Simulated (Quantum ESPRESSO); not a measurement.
# 1T-BiTeBr, 1 layer: a series in biaxial strain, part 4 of 10

Wanted: a table for 1T-BiTeBr, 1 layer against biaxial strain, and what can be fitted to it.

Quantum ESPRESSO 7.5; plane-wave DFT, PBE, GBRV ultrasoft pseudopotentials.

So far. Step 2 (Variable-cell relaxation of the reference):  The last row is no step: it is a fresh SCF in the final cell with a new plane-wave basis, +0 meV from the row before. Step 3 (Relaxing the ions, -4 %): The relaxation lowers the energy by 15 meV an atom.

### Step 6. Band structure, -4 %

Bands along a path place the edges.

Contents of m0.bands.in:

```
&control
  prefix = 'm0.bands'
  outdir = './out'
  pseudo_dir = './pseudo'
  calculation = 'bands'
  tefield = .true.
  dipfield = .true.
/
&system
  ibrav = 0
  nat = 3
  ntyp = 3
  ecutwfc = 40
  ecutrho = 200
  occupations = 'smearing'
  smearing = 'fd'
  degauss = 0.002
  edir = 3
  emaxpos = 0.97
  eopreg = 0.04
  eamp = 0.0
  nbnd = 20
/
&electrons
  conv_thr = 1e-07
  mixing_beta = 0.4
  electron_maxstep = 120
  mixing_mode = 'plain'
/
ATOMIC_SPECIES
  Br  79.9040  br_pbe_v1.4.uspp.F.UPF
  Bi  208.9804  bi_pbe_v1.uspp.F.UPF
  Te  127.6000  te_pbe_v1.uspp.F.UPF
CELL_PARAMETERS angstrom
  4.16974359360000 0.00000000000000 0.00000000000000
  -2.08487179680000 3.61110387936000 0.00000000000000
  0.00000000000000 0.00000000000000 18.11082310000000
ATOMIC_POSITIONS crystal
  Br  0.666666666700 0.333333333300 0.394206060800
  Bi  0.000000000000 0.000000000000 0.499836111600
  Te  0.333333333300 0.666666666700 0.600917426800
K_POINTS crystal_b
4
  0.0000000000 0.0000000000 0.0000000000 12
  0.5000000000 0.0000000000 0.0000000000 12
  0.3333333333 0.3333333333 0.0000000000 12
  0.0000000000 0.0000000000 0.0000000000 1
```

On the command line:

```bash
cp -r out/m0.scf.save out/m0.bands.save
cp out/m0.scf.xml out/m0.bands.xml
OMP_NUM_THREADS=1 mpirun -n 4 pw.x -nk 4 -in m0.bands.in > m0.bands.out
```

What it wrote:

```text
[banner, memory and clock lines left out]
Program PWSCF v.7.5 starts

          URL

     Presently no symmetry can be used with electric field

     Atomic positions and unit cell read from directory:
     ./out/m0.bands.save/

     G-vector sticks info

     bravais-lattice index     =            0
     lattice parameter (alat)  =       7.8797  a.u.
     unit-cell volume          =    1840.2809 (a.u.)^3
     number of atoms/cell      =            3
     number of atomic types    =            3
     number of electrons       =        28.00
     number of Kohn-Sham states=           20
     kinetic-energy cutoff     =      40.0000  Ry
     charge density cutoff     =     200.0000  Ry
     Exchange-correlation= SLA  PW   PBE  PBE
                           (   1   4   3   4   0   0   0)

     celldm(1)=   7.879673  celldm(2)=   0.000000  celldm(3)=   0.000000
     celldm(4)=   0.000000  celldm(5)=   0.000000  celldm(6)=   0.000000

     crystal axes: (cart. coord. in units of alat)
               a(1) = (   1.000000   0.000000   0.000000 )
               a(2) = (  -0.500000   0.866025   0.000000 )
               a(3) = (   0.000000   0.000000   4.343390 )

     reciprocal axes: (cart. coord. in units 2 pi/alat)
               b(1) = (  1.000000  0.577350 -0.000000 )
               b(2) = (  0.000000  1.154701  0.000000 )
               b(3) = (  0.000000 -0.000000  0.230235 )

     PseudoPot. # 1 for Br read from file:
     ./pseudo/br_pbe_v1.4.uspp.F.UPF
     Pseudo is Ultrasoft + core correction, Zval =  7.0
     Generated by new atomic code, or converted to UPF format
     Using radial grid of  879 points,  6 beta functions with:
                l(1) =   0
                l(2) =   0
                l(3) =   1
                l(4) =   1
                l(5) =   2
                l(6) =   2
     Q(r) pseudized with  8 coefficients,  rinner =    1.100   1.100   1.100
                                                       1.100   1.100

     PseudoPot. # 2 for Bi read from file:
     ./pseudo/bi_pbe_v1.uspp.F.UPF
     Pseudo is Ultrasoft + core correction, Zval = 15.0
     Generated by new atomic code, or converted to UPF format
     Using radial grid of  899 points,  6 beta functions with:
                l(1) =   0
                l(2) =   0
                l(3) =   1
                l(4) =   1
                l(5) =   2
                l(6) =   2
     Q(r) pseudized with  6 coefficients,  rinner =    1.000   1.000   1.000
                                                       1.000   1.000

     PseudoPot. # 3 for Te read from file:
     ./pseudo/te_pbe_v1.uspp.F.UPF
     Pseudo is Ultrasoft + core correction, Zval =  6.0
     Generated by new atomic code, or converted to UPF format
     Using radial grid of  891 points,  5 beta functions with:
                l(1) =   0
                l(2) =   0
                l(3) =   1
                l(4) =   1
                l(5) =   2
     Q(r) pseudized with  6 coefficients,  rinner =    1.800   1.800   1.800
                                                       1.800   1.800

     atomic species   valence    mass     pseudopotential
     Br                7.00    79.90400     Br( 1.00)
     Bi               15.00   208.98040     Bi( 1.00)
     Te                6.00   127.60000     Te( 1.00)

     No symmetry found

   Cartesian axes

     site n.     atom                  positions (alat units)
         1        Br     tau(   1) = (   0.5000000   0.2886751   1.7121907  )
         2        Bi     tau(   2) = (   0.0000000   0.0000000   2.1709832  )
         3        Te     tau(   3) = (  -0.0000000   0.5773503   2.6100188  )

     number of k points=    37  Fermi-Dirac smearing, width (Ry)=  0.0020
                       cart. coord. in units 2pi/alat
        k(    1) = (   0.0000000   0.0000000   0.0000000), wk =   0.0540541
        k(    2) = (   0.0416667   0.0240563   0.0000000), wk =   0.0540541
        k(    3) = (   0.0833333   0.0481125   0.0000000), wk =   0.0540541
        k(    4) = (   0.1250000   0.0721688   0.0000000), wk =   0.0540541
        k(    5) = (   0.1666667   0.0962250   0.0000000), wk =   0.0540541
        k(    6) = (   0.2083333   0.1202813   0.0000000), wk =   0.0540541
        k(    7) = (   0.2500000   0.1443376   0.0000000), wk =   0.0540541
        k(    8) = (   0.2916667   0.1683938   0.0000000), wk =   0.0540541
        k(    9) = (   0.3333333   0.1924501   0.0000000), wk =   0.0540541
        k(   10) = (   0.3750000   0.2165064   0.0000000), wk =   0.0540541
        k(   11) = (   0.4166667   0.2405626   0.0000000), wk =   0.0540541
        k(   12) = (   0.4583333   0.2646189   0.0000000), wk =   0.0540541
        k(   13) = (   0.5000000   0.2886751   0.0000000), wk =   0.0540541
        k(   14) = (   0.4861111   0.3127314   0.0000000), wk =   0.0540541
        k(   15) = (   0.4722222   0.3367877   0.0000000), wk =   0.0540541
        k(   16) = (   0.4583333   0.3608439   0.0000000), wk =   0.0540541
        k(   17) = (   0.4444444   0.3849002   0.0000000), wk =   0.0540541
        k(   18) = (   0.4305556   0.4089564   0.0000000), wk =   0.0540541
        k(   19) = (   0.4166667   0.4330127   0.0000000), wk =   0.0540541
        k(   20) = (   0.4027778   0.4570690   0.0000000), wk =   0.0540541
        k(   21) = (   0.3888889   0.4811252   0.0000000), wk =   0.0540541
        k(   22) = (   0.3750000   0.5051815   0.0000000), wk =   0.0540541
        k(   23) = (   0.3611111   0.5292377   0.0000000), wk =   0.0540541
        k(   24) = (   0.3472222   0.5532940   0.0000000), wk =   0.0540541
        k(   25) = (   0.3333333   0.5773503   0.0000000), wk =   0.0540541
        k(   26) = (   0.3055556   0.5292377   0.0000000), wk =   0.0540541
        k(   27) = (   0.2777778   0.4811252   0.0000000), wk =   0.0540541
        k(   28) = (   0.2500000   0.4330127   0.0000000), wk =   0.0540541
        k(   29) = (   0.2222222   0.3849002   0.0000000), wk =   0.0540541
        k(   30) = (   0.1944444   0.3367877   0.0000000), wk =   0.0540541
        k(   31) = (   0.1666667   0.2886751   0.0000000), wk =   0.0540541
        k(   32) = (   0.1388889   0.2405626   0.0000000), wk =   0.0540541
        k(   33) = (   0.1111111   0.1924501   0.0000000), wk =   0.0540541
        k(   34) = (   0.0833333   0.1443376   0.0000000), wk =   0.0540541
        k(   35) = (   0.0555556   0.0962250   0.0000000), wk =   0.0540541
        k(   36) = (   0.0277778   0.0481125   0.0000000), wk =   0.0540541
        k(   37) = (   0.0000000   0.0000000   0.0000000), wk =   0.0540541

     Dense  grid:    87917 G-vectors     FFT dimensions: (  36,  36, 160)

[...]
-24.1819 -24.1705 -24.1575 -24.1530 -24.1525 -15.8056 -13.2948 -10.1268
    -4.4447  -3.8833  -3.5140  -3.0699  -2.1380  -1.9047   0.5089   1.4377
     1.7582   3.7373   4.4085   4.6666

          k = 0.2500 0.1443 0.0000 (  7850 PWs)   bands (ev):

   -24.1831 -24.1674 -24.1594 -24.1529 -24.1510 -15.7496 -13.1621 -10.2337
    -4.7577  -4.0422  -3.6308  -3.1073  -2.2319  -2.0701   0.5452   1.5285
     1.8635   3.8318   4.3727   4.7694

          k = 0.2917 0.1684 0.0000 (  7860 PWs)   bands (ev):

   -24.1845 -24.1644 -24.1613 -24.1533 -24.1490 -15.6926 -13.0113 -10.3668
    -5.0427  -4.1902  -3.7432  -3.1072  -2.3160  -2.2591   0.6040   1.5931
     1.8501   3.8240   4.4249   4.9917

          k = 0.3333 0.1925 0.0000 (  7866 PWs)   bands (ev):

   -24.1858 -24.1630 -24.1617 -24.1535 -24.1471 -15.6384 -12.8473 -10.5222
    -5.2846  -4.3090  -3.8442  -3.1053  -2.4345  -2.3877   0.6670   1.6338
     1.7663   3.7229   4.6135   5.2638

          k = 0.3750 0.2165 0.0000 (  7876 PWs)   bands (ev):

   -24.1871 -24.1644 -24.1595 -24.1536 -24.1455 -15.5910 -12.6788 -10.6897
    -5.4756  -4.3928  -3.9283  -3.1276  -2.5627  -2.4452   0.7236   1.6562
     1.6590   3.6026   4.8760   5.5638

          k = 0.4167 0.2406 0.0000 (  7880 PWs)   bands (ev):

   -24.1881 -24.1654 -24.1580 -24.1534 -24.1442 -15.5541 -12.5213 -10.8507
    -5.6126  -4.4439  -3.9911  -3.1787  -2.6301  -2.4871   0.7685   1.5612
     1.6666   3.5007   5.1801   5.8754

          k = 0.4583 0.2646 0.0000 (  7856 PWs)   bands (ev):

   -24.1887 -24.1660 -24.1572 -24.1530 -24.1434 -15.5306 -12.4013 -10.9748
    -5.6948  -4.4692  -4.0299  -3.2312  -2.6543  -2.5126   0.7979   1.4937
     1.6705   3.4341   5.5084   6.1361

          k = 0.5000 0.2887 0.0000 (  7874 PWs)   bands (ev):

   -24.1890 -24.1663 -24.1570 -24.1528 -24.1431 -15.5226 -12.3547 -11.0232
    -5.7222  -4.4765  -4.0430  -3.2527  -2.6594  -2.5211   0.8083   1.4696
     1.6714   3.4109   5.7814   5.9372

          k = 0.4861 0.3127 0.0000 (  7874 PWs)   bands (ev):

   -24.1888 -24.1662 -24.1572 -24.1529 -24.1431 -15.5218 -12.3499 -11.0269
    -5.7175  -4.4799  -4.0694  -3.2466  -2.6577  -2.5268   0.8390   1.4558
     1.6749   3.4281   5.7873   5.9475

          k = 0.4722 0.3368 0.0000 (  7870 PWs)   bands (ev):

   -24.1883 -24.1661 -24.1576 -24.1531 -24.1432 -15.5195 -12.3357 -11.0381
    -5.7033  -4.4912  -4.1407  -3.2312  -2.6753  -2.5215   0.9267   1.4158
     1.6863   3.4797   5.8047   5.9761

          k = 0.4583 0.3608 0.0000 (  7874 PWs)   bands (ev):

   -24.1874 -24.1658 -24.1582 -24.1535 -24.1433 -15.5159 -12.3122 -11.0569
    -5.6800  -4.5147  -4.2380  -3.2126  -2.7346  -2.4834   1.0585   1.3546
     1.7075   3.5665   5.8324   6.0174

          k = 0.4444 0.3849 0.0000 (  7898 PWs)   bands (ev):

   -24.1862 -24.1655 -24.1592 -24.1539 -24.1434 -15.5110 -12.2796 -11.0834
    -5.6477  -4.5592  -4.3387  -3.1954  -2.8151  -2.4316   1.2109   1.2852
     1.7404   3.6897   5.8691   6.0636

          k = 0.4306 0.4090 0.0000 (  7896 PWs)   bands (ev):

   -24.1848 -24.1650 -24.1603 -24.1545 -24.1435 -15.5051 -12.2382 -11.1179
    -5.6071  -4.6342  -4.4236  -3.1841  -2.8939  -2.3838   1.1924   1.3852
     1.7893   3.8513   5.9127   6.1060

          k = 0.4167 0.4330 0.0000 (  7890 PWs)   bands (ev):

   -24.1831 -24.1644 -24.1615 -24.1551 -24.1436 -15.4986 -12.1886 -11.1604
    -5.5589  -4.7327  -4.4926  -3.1850  -2.9526  -2.3493   1.1154   1.5251
     1.8606   4.0532   5.9602   6.1346

          k = 0.4028 0.4571 0.0000 (  7902 PWs)   bands (ev):

   -24.1813 -24.1638 -24.1630 -24.1559 -24.1437 -15.4918 -12.1315 -11.2107
    -5.5049  -4.8353  -4.5592  -3.2014  -2.9801  -2.3319   1.0461   1.6274
     1.9543   4.2966   6.0070   6.1438

          k = 0.3889 0.4811 0.0000 (  7908 PWs)   bands (ev):

   -24.1795 -24.1646 -24.1631 -24.1566 -24.1438 -15.4852 -12.0683 -11.2680
    -5.4476  -4.9264  -4.6314  -3.2246  -2.9825  -2.3316   0.9896   1.6959
     2.0521   4.5801   6.0463   6.1411

          k = 0.3750 0.5052 0.0000 (  7896 PWs)   bands (ev):

   -24.1776 -24.1662 -24.1623 -24.1574 -24.1439 -15.4792 -12.0011 -11.3304
    -5.3929  -4.9942  -4.7101  -3.2425  -2.9736  -2.3442   0.9476   1.7433
     2.1325   4.8966   6.0697   6.1407

          k = 0.3611 0.5292 0.0000 (  7884 PWs)   bands (ev):

   -24.1758 -24.1677 -24.1615 -24.1582 -24.1440 -15.4743 -11.9344 -11.3936
    -5.3510  -5.0254  -4.7925  -3.2507  -2.9631  -2.3632   0.9199   1.7765
     2.1859   5.2266   6.0712   6.1515

          k = 0.3472 0.5533 0.0000 (  7880 PWs)   bands (ev):

   -24.1743 -24.1690 -24.1607 -24.1589 -24.1440 -15.4711 -11.8784 -11.4477
    -5.3316  -5.0092  -4.8742  -3.2514  -2.9566  -2.3799   0.9050   1.7972
     2.2132   5.5117   6.0707   6.1803

          k = 0.3333 0.5774 0.0000 (  7884 PWs)   bands (ev):

   -24.1737 -24.1696 -24.1603 -24.1593 -24.1441 -15.4699 -11.8540 -11.4715
    -5.3286  -4.9591  -4.9434  -3.2500  -2.9550  -2.3868   0.9006   1.8045
     2.2205   5.6205   6.0937   6.2364

          k = 0.3056 0.5292 0.0000 (  7890 PWs)   bands (ev):

   -24.1754 -24.1681 -24.1613 -24.1584 -24.1440 -15.4755 -11.9516 -11.3757
    -5.3189  -5.0715  -4.7723  -3.2676  -2.9488  -2.3572   0.9136   1.7745
     2.2048   5.4308   5.8475   6.0559

          k = 0.2778 0.4811 0.0000 (  7866 PWs)   bands (ev):

   -24.1777 -24.1662 -24.1622 -24.1574 -24.1439 -15.4939 -12.1507 -11.1807
    -5.2772  -5.1200  -4.5595  -3.3173  -2.9141  -2.2805   0.9435   1.6944
     2.1745   5.1265   5.5129   5.7873

          k = 0.2500 0.4330 0.0000 (  7886 PWs)   bands (ev):

   -24.1796 -24.1652 -24.1627 -24.1568 -24.1442 -15.5265 -12.3758 -10.9605
    -5.2150  -5.0712  -4.3377  -3.3479  -2.8679  -2.1800   0.9823   1.5878
     2.1322   4.8093   5.3007   5.4499

          k = 0.2222 0.3849 0.0000 (  7864 PWs)   bands (ev):

   -24.1808 -24.1651 -24.1625 -24.1559 -24.1451 -15.5729 -12.6028 -10.7399
    -5.1133  -4.9485  -4.1226  -3.3122  -2.8314  -2.0718   1.0243   1.4677
     2.0796   4.5239   5.1044   5.2117

          k = 0.1944 0.3368 0.0000 (  7858 PWs)   bands (ev):

   -24.1814 -24.1660 -24.1617 -24.1551 -24.1466 -15.6304 -12.8195 -10.5339
    -4.9463  -4.7843  -3.9287  -3.1969  -2.8032  -1.9657   1.0549   1.3356
     2.0294   4.2900   4.8148   5.1608

          k = 0.1667 0.2887 0.0000 (  7866 PWs)   bands (ev):

   -24.1816 -24.1677 -24.1603 -24.1542 -24.1488 -15.6952 -13.0178 -10.3535
    -4.7182  -4.5769  -3.7682  -3.0408  -2.7432  -1.8696   1.0482   1.1969
     1.9869   4.0916   4.6165   4.9810

          k = 0.1389 0.2406 0.0000 (  7854 PWs)   bands (ev):

   -24.1813 -24.1699 -24.1585 -24.1533 -24.1512 -15.7621 -13.1924 -10.2055
    -4.4596  -4.3030  -3.6473  -2.9383  -2.5674  -1.7921   0.9815   1.0742
     1.9195   3.8981   4.5392   4.7707

          k = 0.1111 0.1925 0.0000 (  7836 PWs)   bands (ev):

   -24.1808 -24.1724 -24.1565 -24.1536 -24.1525 -15.8257 -13.3395 -10.0924
    -4.1927  -3.9768  -3.5538  -2.8697  -2.3133  -1.7444   0.8838   0.9708
     1.7610   3.7105   4.4468   4.7698

          k = 0.0833 0.1443 0.0000 (  7816 PWs)   bands (ev):

   -24.1802 -24.1750 -24.1557 -24.1544 -24.1520 -15.8810 -13.4563 -10.0120
    -3.9371  -3.6945  -3.4291  -2.7493  -2.0750  -1.7399   0.8174   0.8628
     1.4846   3.5424   4.3153   4.9225

          k = 0.0556 0.0962 0.0000 (  7812 PWs)   bands (ev):

   -24.1797 -24.1772 -24.1570 -24.1529 -24.1517 -15.9238 -13.5409  -9.9599
    -3.7809  -3.4754  -3.2689  -2.5201  -1.9018  -1.7805   0.6469   0.8662
     1.1866   3.4029   4.2132   4.7880

          k = 0.0278 0.0481 0.0000 (  7787 PWs)   bands (ev):

   -24.1793 -24.1787 -24.1578 -24.1517 -24.1514 -15.9507 -13.5922  -9.9311
    -3.7380  -3.2566  -3.1808  -2.2812  -1.8082  -1.8040   0.3633   0.9385
     1.0218   3.3057   4.1426   4.6493

          k = 0.0000 0.0000 0.0000 (  7803 PWs)   bands (ev):

   -24.1793 -24.1793 -24.1581 -24.1513 -24.1513 -15.9599 -13.6094  -9.9220
    -3.7309  -3.1566  -3.1566  -2.2162  -1.7744  -1.7744   0.2087   0.9785
     0.9785   3.2697   4.1151   4.5953

     XML data file, pseudopotentials, collected wavefunctions

                                        0.00s GPU  (     472 calls)
[key lines of the parts left out:]
Dipole field          0.0010 Ry au,
```

The job ended after 17 s (4 MPI ranks of Arm Neoverse V2, shared host; peak memory 0.36 GiB).

Read from the output:

| Item | Value |
| --- | --- |
| conduction bottom, on the run's zero | 0.2087 eV |

Band numbers count within the set of bands kept for display. Electronic bands along the path, in eV, zero at the highest filled level of the SCF mesh; v1 is the highest filled band, c1 the lowest empty one:

```
point     v4     v3     v2     v1    c1    c2    c3    c4
    Γ  -1.42  -0.48  -0.03  -0.03  1.95  2.72  2.72  5.01
    M  -2.30  -1.51  -0.92  -0.78  2.55  3.21  3.41  5.15
    K  -3.20  -1.51  -1.22  -0.65  2.64  3.54  3.96  7.36
    Γ  -1.42  -0.48  -0.03  -0.03  1.95  2.72  2.72  5.01
```

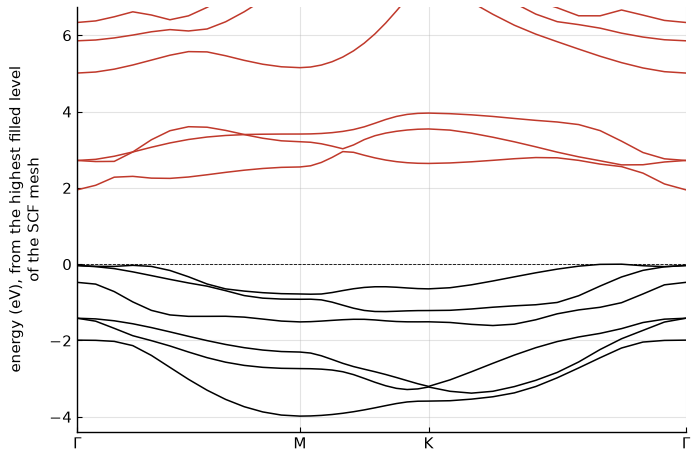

Electronic bands along the path; lines of filled and empty bands in two colours.

Along this path the valence top lies between K and Γ and the conduction bottom at Γ.

[end of part 4 of 10]

[Logs are printed without paths, hosts, clocks, repeated set-up lines and the standing remarks that a program may print on its own settings, such as how far it seeks lower states.]

[Hosts, paths, dates, database ids (printed as entryN), source tags and the programs' standing remarks are cut or masked in the printed files.]

[Maps of the electrostatic potential energy from the unnamed code leave out the sawtooth potential of an applied field or a dipole correction, so their vacuum need not be flat; planar profiles and work functions include it.]
